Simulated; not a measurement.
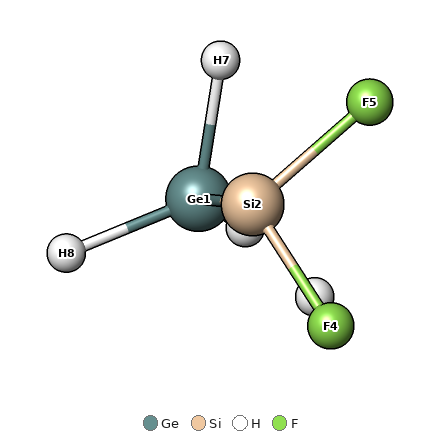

The system is the reacting system F2GeH4Si (fragments F₂GeH₄Si where the first distance is long, GeH₄ + F₂Si where the second is long); the picture shows the reference structure. First axis: distance Ge1–H3 (bond that forms). Second axis: distance Ge1–Si2 (bond that breaks). Relaxed at each point: all other coordinates. Grid: 13 × 13 points. Points are written as (first, second). Energies: eV, counted from the lowest grid point. Energies and slopes of some neighbouring points disagree (a jump in structure or state, or too coarse a mesh). The reference is spin-restricted, so regions where a bond is pulled apart into radicals lie too high. The calculation used RKS SPW92 (LDA)/def2-SVP.

Its coordinates:

```yaml
atoms:
  - { symbol: Ge, position_ang: [-0.8146, -0.3348, 0.8722] }
  - { symbol: Si, position_ang: [0.7750, 1.0104, -0.8517] }
  - { symbol: H, position_ang: [0.9688, -0.6252, 0.0527] }
  - { symbol: F, position_ang: [2.3704, 0.6099, -1.0010] }
  - { symbol: F, position_ang: [0.1789, 0.2423, -2.1747] }
  - { symbol: H, position_ang: [-1.1906, -1.7127, 1.4914] }
  - { symbol: H, position_ang: [-1.7070, 0.0537, -0.3137] }
  - { symbol: H, position_ang: [-0.5809, 0.7565, 1.9249] }
```

Range: distance Ge1–H3 (bond that forms) from 1.359 to 3.159 Å; distance Ge1–Si2 (bond that breaks) from 2.079 to 3.879 Å.

Question: What will the energy surface look like?

Answer: The lowest grid point is at (3.159 Å, 2.271 Å). It lies at the edge of the scanned range, so the true minimum may lie outside. Some other grid points that lie below all their computed neighbours, which need not make them true minima: (1.551 Å, 3.335 Å) (1.35 eV higher). The highest grid point, (1.359 Å, 2.079 Å), lies 3.80 eV above the lowest.

| second ↓, first → | 1.359 | 1.440 | 1.551 | 1.677 | 1.815 | 1.962 | 2.116 | 2.277 | 2.443 | 2.615 | 2.792 | 2.973 | 3.159 |
| --- | --- | --- | --- | --- | --- | --- | --- | --- | --- | --- | --- | --- | --- |
| 3.879 | 1.84 | 1.57 | 1.45 | 1.51 | 1.70 | 1.95 | 2.21 | 2.45 | 2.69 | 2.92 | 3.12 | 3.30 | 3.52 |
| 3.693 | 1.82 | 1.54 | 1.41 | 1.46 | 1.65 | 1.90 | 2.16 | 2.42 | 2.67 | 2.90 | 3.10 | 3.35 | 3.18 |
| 3.512 | 1.80 | 1.52 | 1.37 | 1.43 | 1.61 | 1.86 | 2.13 | 2.40 | 2.65 | 2.87 | 3.16 | 2.98 | 2.78 |
| 3.335 | 1.78 | 1.49 | 1.35 | 1.39 | 1.58 | 1.83 | 2.11 | 2.38 | 2.62 | 2.96 | 2.75 | 2.54 | 2.34 |
| 3.163 | 1.81 | 1.54 | 1.42 | 1.51 | 1.76 | 1.82 | 2.10 | 2.37 | 2.77 | 2.52 | 2.29 | 2.07 | 1.87 |
| 2.997 | 1.83 | 1.56 | 1.44 | 1.53 | 1.79 | 2.15 | 2.56 | 2.59 | 2.30 | 2.04 | 1.80 | 1.58 | 1.39 |
| 2.836 | 1.88 | 1.61 | 1.49 | 1.59 | 1.85 | 2.21 | 2.62 | 2.12 | 1.82 | 1.55 | 1.31 | 1.11 | 0.93 |
| 2.682 | 1.99 | 1.72 | 1.60 | 1.69 | 1.95 | 2.30 | 2.70 | 1.65 | 1.35 | 1.09 | 0.87 | 0.67 | 0.52 |
| 2.535 | 2.17 | 1.89 | 1.77 | 1.86 | 2.10 | 2.44 | 1.59 | 1.25 | 0.96 | 0.71 | 0.50 | 0.33 | 0.20 |
| 2.397 | 2.44 | 2.16 | 2.04 | 2.11 | 2.16 | 1.69 | 1.29 | 0.96 | 0.68 | 0.45 | 0.25 | 0.11 | 0.01 |
| 2.271 | 2.82 | 2.54 | 2.40 | 2.53 | 1.99 | 1.53 | 1.15 | 0.83 | 0.57 | 0.35 | 0.19 | 0.07 | 0.00 |
| 2.160 | 3.31 | 3.02 | 2.86 | 2.54 | 2.02 | 1.57 | 1.20 | 0.90 | 0.65 | 0.46 | 0.32 | 0.23 | 0.20 |
| 2.079 | 3.80 | 3.50 | 3.29 | 2.71 | 2.19 | 1.76 | 1.40 | 1.10 | 0.87 | 0.70 | 0.58 | 0.51 | 0.51 |

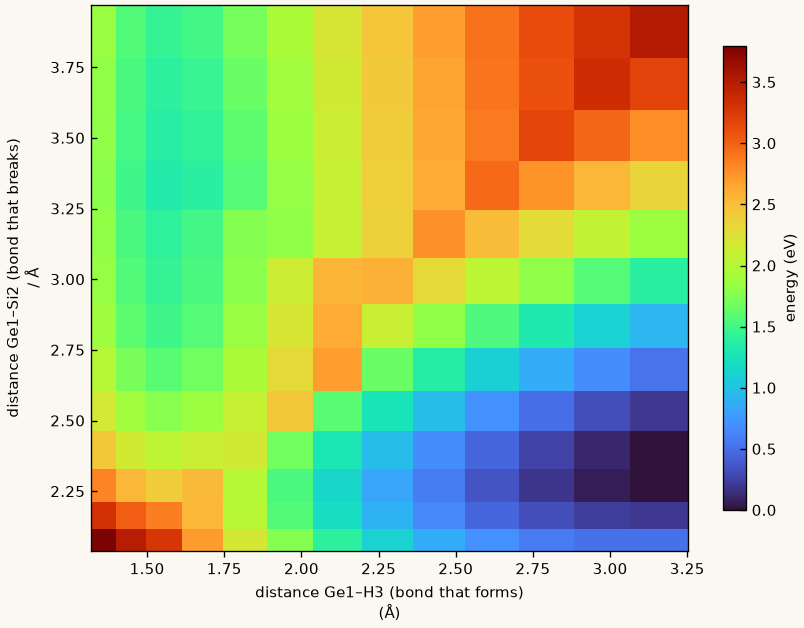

In the figure: one coloured cell a grid point.

Each point was launched as `dft run input.yaml --threads 1 --pin off --max-ram 2560MiB --backend cpu --events-out ev --progress --plain --runs-dir out`. Time for the 169 points that were run: 26 min on 1 thread of Arm Neoverse V2, with other jobs on the host.
